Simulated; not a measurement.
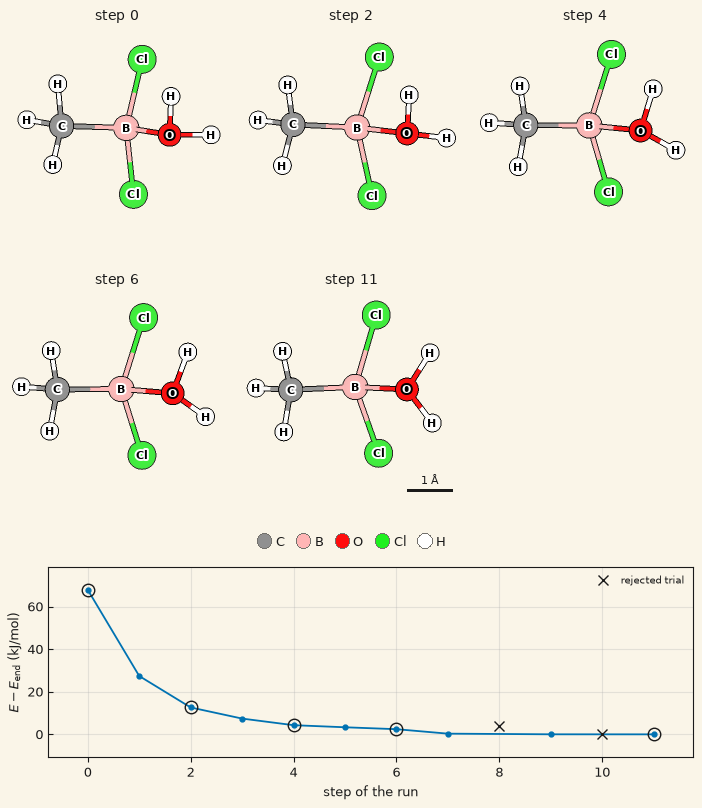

Frames of a relaxation of CH₅BCl₂O (coarse preliminary run), marked on the history of the run. Style: ball-and-stick. Shown from a free direction.

The start comes from a force field.

All numbers below come from an electronic-structure code, RKS PBE-D4/def2-SVP. Settings: force threshold 0.03 eV/Å; at most 200 steps.

### What happens along the run?

An H atom moves most after the best rigid fit: 0.83 Å. Largest moves by element: H 0.83 Å, Cl 0.30 Å, O 0.27 Å, B 0.16 Å, C 0.12 Å. Among the contacts that change: B–O 1.449 → 1.702 Å, C–H 1.046 → 1.109 Å, C–H 1.164 → 1.109 Å, H–O 1.017 → 0.988 Å. Among the angles between lasting bonds that change: O–B–Cl 110.8° → 100.1°, B–O–H 109.1° → 100.7°, O–B–Cl 107.7° → 100.0°. Among other motions, groups turn about B–O by about 55°. The energy falls by 67.8 kJ/mol in 9 accepted moves (11 points after the start). The largest force component goes from 3.2 to 0.018 eV/Å. The line search rejected the trial steps at points 8, 10 of the run, counted from 0. From step 0 to 2: a Cl atom moves most (0.12 Å), energy −55.2 kJ/mol. From step 2 to 4: an H atom moves most (0.33 Å), energy −8.33 kJ/mol. From step 4 to 6: an H atom moves most (0.12 Å), energy −1.88 kJ/mol. From step 6 to 11: an H atom moves most (0.29 Å), energy −2.42 kJ/mol.

```
step  E − E(0), kJ/mol  largest force component, eV/Å      note
   0              0.00                         3.2119          
   1            -40.44                         1.9828          
   2            -55.21                         0.7805          
   3            -60.44                         0.2771          
   4            -63.54                         0.2036          
   5            -64.52                         0.1240          
   6            -65.42                         0.1550          
   7            -67.52                         0.0479          
   8            -63.80                         1.2085  rejected
   9            -67.82                         0.0504          
  10            -67.55                         0.3129  rejected
  11            -67.84                         0.0182
```

A run of the calculation behind this (10 atoms in its input) took 36 s on 2 threads of AMD EPYC 7R13. Command: `dft run in.yaml --threads 2 --pin off --events-out ev --progress --plain --max-ram 22528MiB --backend cpu`. The host was shared, so the time is rough. The program was a development build.
